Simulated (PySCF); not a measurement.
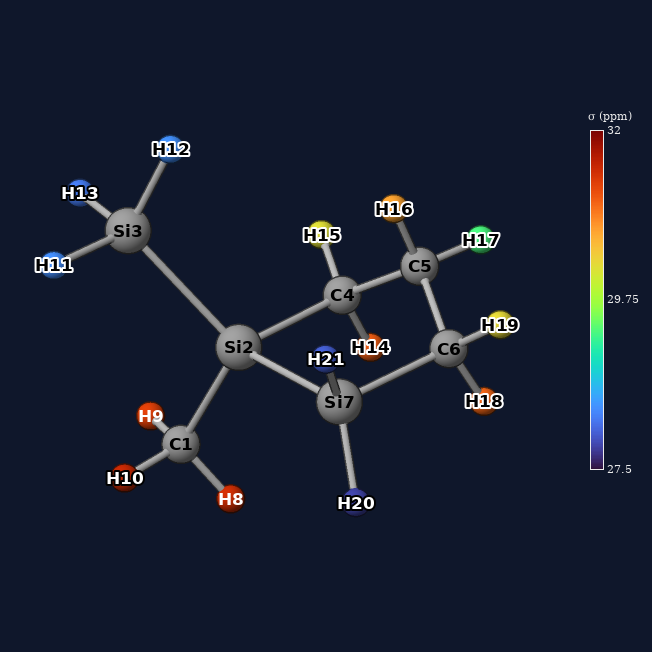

Atoms are coloured by their isotropic NMR shieldings (H only, the others grey). Computed geometry: GFN2-xTB optimisation. No frequency run is at hand to confirm it as a minimum. Method: GIAO PBE0/pcSseg-1 NMR shielding, non-relativistic, gas phase (PySCF 2.14.0).

List the isotropic NMR shieldings of the H atoms.

```tsv
atom	σ (ppm)
H8	31.45
H9	31.29
H10	31.50
H11	28.32
H12	28.34
H13	28.19
H14	31.07
H15	30.17
H16	30.66
H17	29.31
H18	31.02
H19	30.23
H20	27.82
H21	28.00
```

The geometry is semi-empirical. Around Si such bond lengths and angles can be off by a tenth of an ångström or more and by several degrees, and values that hang on the shape move with them.

Time and hardware: the PBE0/pcSseg-1 NMR shielding run behind this (21 atoms in its input) needed 71 s of wall time on one thread of Arm Neoverse N1, with a peak memory of 0.87 GiB. The host was shared with other jobs.
